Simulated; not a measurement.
# Bi on the C site in C: how the atoms around it move

Bi on the C site in C, a crystal with space group Fd3̄m: charge state −1, in a supercell of 128 atoms whose total spin moment was set to 2 μB. The atoms were relaxed with PBEsol.

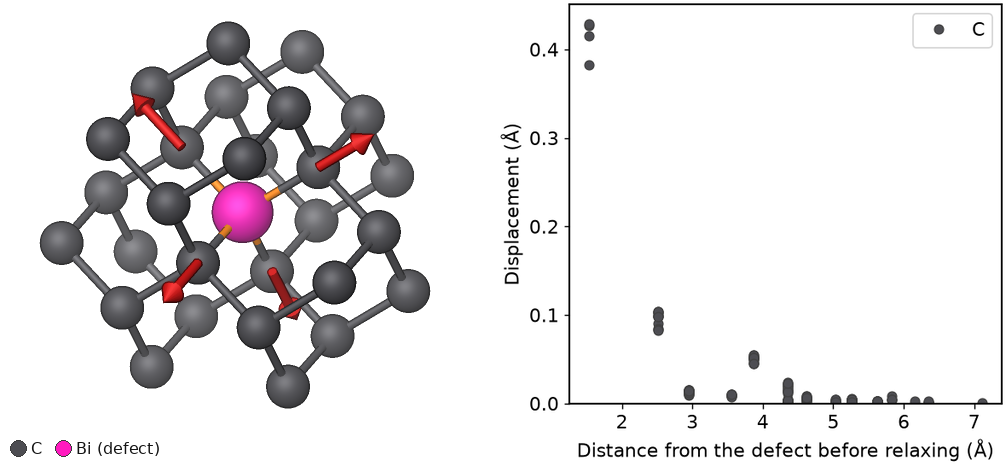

Left: the surroundings of the defect before relaxing, with arrows 3 times as long as the displacements. Right: how far each other atom moves.

The nearest neighbours of the Bi atom are four C. Their distance from it grows from 1.54 to 1.95 Å on average. The largest displacement of another atom is 0.43 Å; beyond 5.0 Å, half the shortest distance between a defect and its periodic image, no atom moves by more than 0.01 Å.

The run (relaxation of atoms, PBEsol, spin-polarised, BiC127, 128 atoms, charge -1, k-mesh 1×1×1, cutoff 420 eV) took 5.6 min on 4 threads of Arm Neoverse V1, shared host.
